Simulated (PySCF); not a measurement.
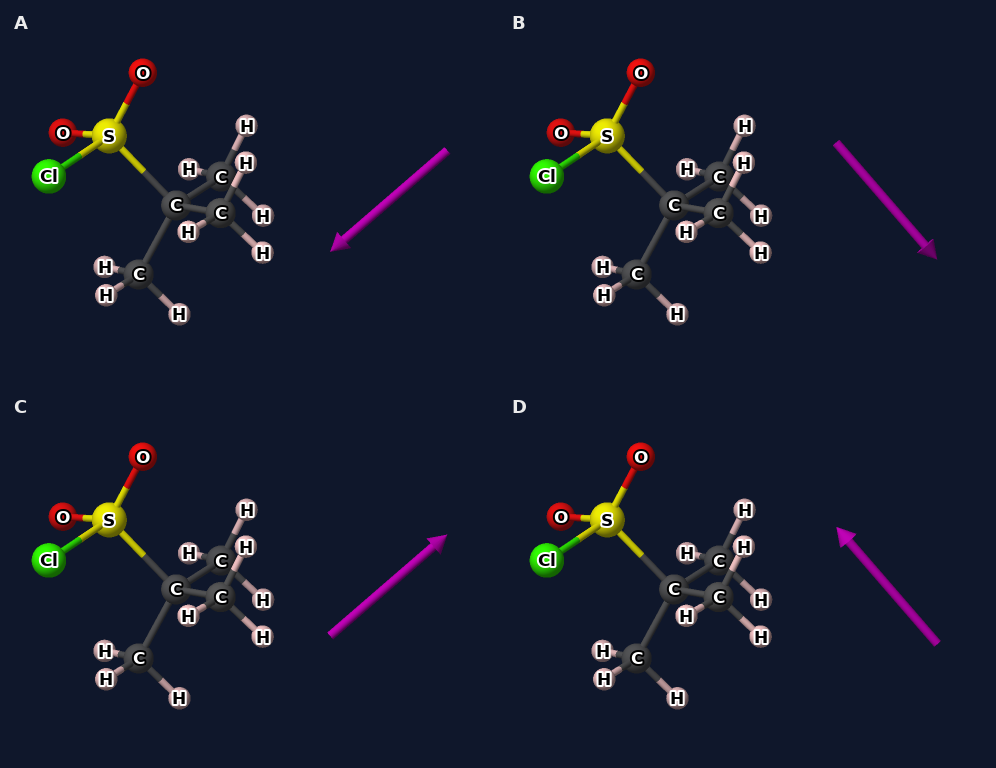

The same molecule four times, each with an arrow. The geometry was computed by an optimisation with PBE0-D3(BJ)/def2-TZVP. No frequency run is at hand to confirm it as a minimum. Level of theory: KT3/pcSseg-2, gas phase (PySCF 2.14.0).

Which arrow points along the dipole moment, from the negative to the positive end?

B. The dipole moment is 4.27 D.

Timing: the KT3/pcSseg-2 NMR shielding run behind this (17 atoms in its input) needed 2.8 min of wall time on 2 threads of AMD EPYC, with a peak memory of 2.2 GiB. The host was shared with other jobs.
